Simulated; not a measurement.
# SiTe₂: zone-centre modes as displacements

A single layer of SiTe₂ with a hexagonal cell, 3.2 Å from its lowest to its highest nuclei. Drawn are two of the zone-centre modes. The arrows give direction and relative size of each atom's displacement. Modes computed with LDA by linear response (a plane-wave cutoff of 1120 eV and 9 × 9 × 1 k-points).

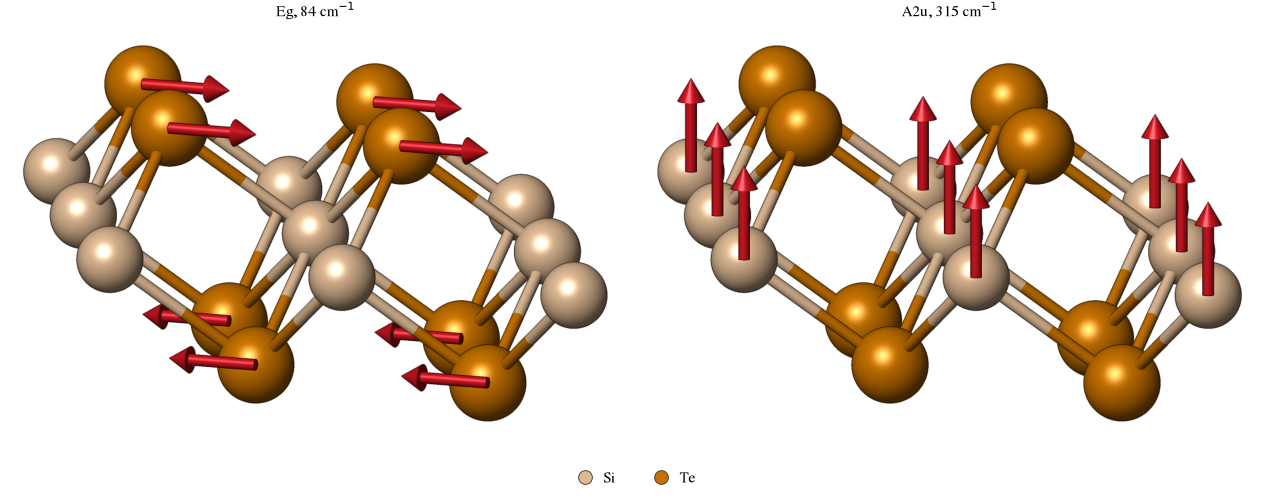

The Eg mode at 84 cm⁻¹ is twofold, so the motion can also point elsewhere; in it only Te atoms move. The A2u mode at 315 cm⁻¹: Si has 90 % of the kinetic energy.

Away from the zone centre this structure has imaginary frequencies with LDA, so it isn't stable at this level.

Measured cost: 2.8 min on 4 threads of Arm Neoverse V2, shared host (DFPT phonons, LDA, SiTe2, 3 atoms, k-mesh 9×9×1, cutoff 1120 eV).
